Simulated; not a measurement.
# CH₃AlO: what the fields show

```xyz
6

C     0.9461    0.7450   -0.6078
Al   -0.3021   -0.1519    0.5767
O    -1.3376   -0.8959    1.5593
H     0.9227    1.8294   -0.4428
H     1.9690    0.3906   -0.4298
H     0.6904    0.5496   -1.6566
```

Geometry: PBE0-D3(BJ)/pcseg-1.

Theory: isolated molecule in a Gaussian basis; Kohn-Sham density functional theory, functional PBE0.

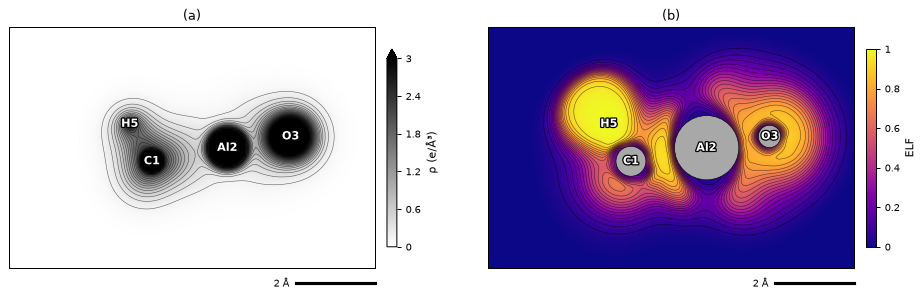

Figure 1. (a) electron density; (b) electron localisation function on the plane of atoms Al2, C1 and H5. Grey discs cover the atomic cores in the ELF map.

> What do the fields say about this system?

The section cuts through C, Al, O and H sites.
Al–O (1.61 Å): ρ is about 1.1 e/Å³ halfway; the ELF peaks at about 0.80 in the valence shell of O, 0.6 Å from its nucleus, and is about 0.40 at the midpoint.
C–Al (1.94 Å): ρ is about 0.71 e/Å³ halfway; the ELF peaks at about 0.95 between the atoms (a polar covalent bond).
C–H (1.10 Å): ρ is about 1.9 e/Å³ halfway; the ELF climbs to about 1 towards the hydrogen, as it does in any bond to H; a covalent bond by its length.
The ELF also peaks beside O3, away from the bonds: lone-pair regions.

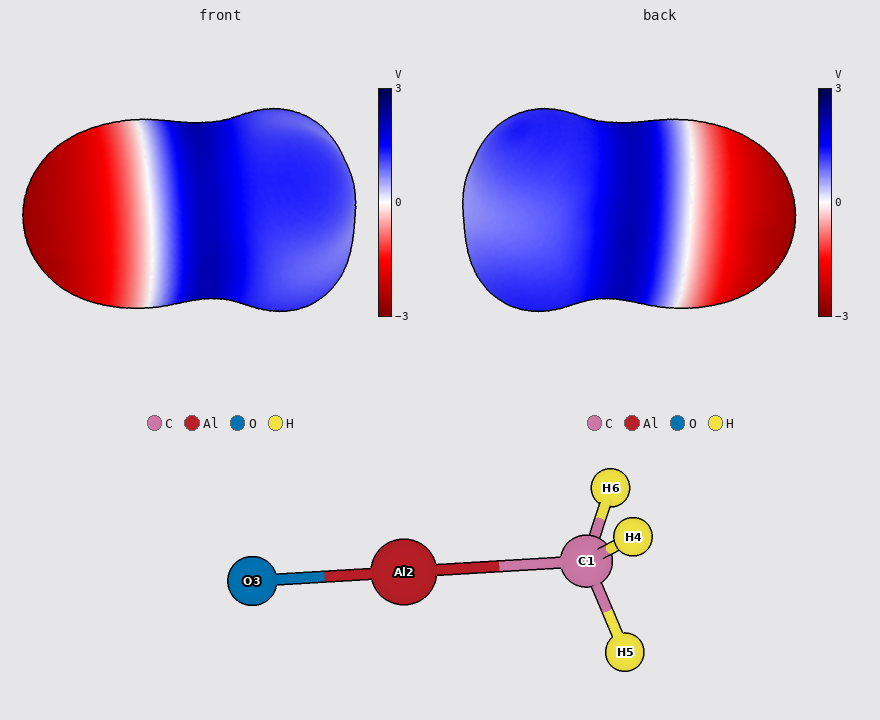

Figure 2. The molecular electrostatic potential painted on the density surface at 0.001 e/bohr³, seen from the front and from behind; the colour scale runs from red (negative) to blue (positive). The bare structure is drawn below in the same view.

> Where is the surface potential most negative and most positive?

The most negative region (about −2.6 V) lies over O3, the most positive (about +2.1 V) over Al2. O3 is a likely acceptor of a hydrogen bond.

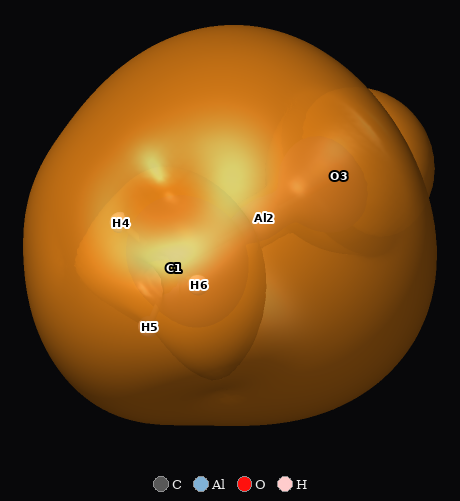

Figure 3. The LUMO at ±0.04 Å⁻³ᐟ² (orange and purple are the two phases), seen at an oblique angle.

> Describe this orbital and give its energy.

It lies mainly on Al2 (about 60 %), C1 (about 15 %) and O3 (about 10 %). Its energy is −1.69 eV.

Cost: the run behind this (6 atoms in its input) took 6.9 s on one thread of Intel Xeon at 2.5 GHz (Skylake/Cascade Lake). Launch command: `dft run input.yaml --threads 1 --pin off --max-ram 2610MiB --events-out events.jsonl --progress --plain --runs-dir runs`. The host was shared with other jobs. The program was a development build.
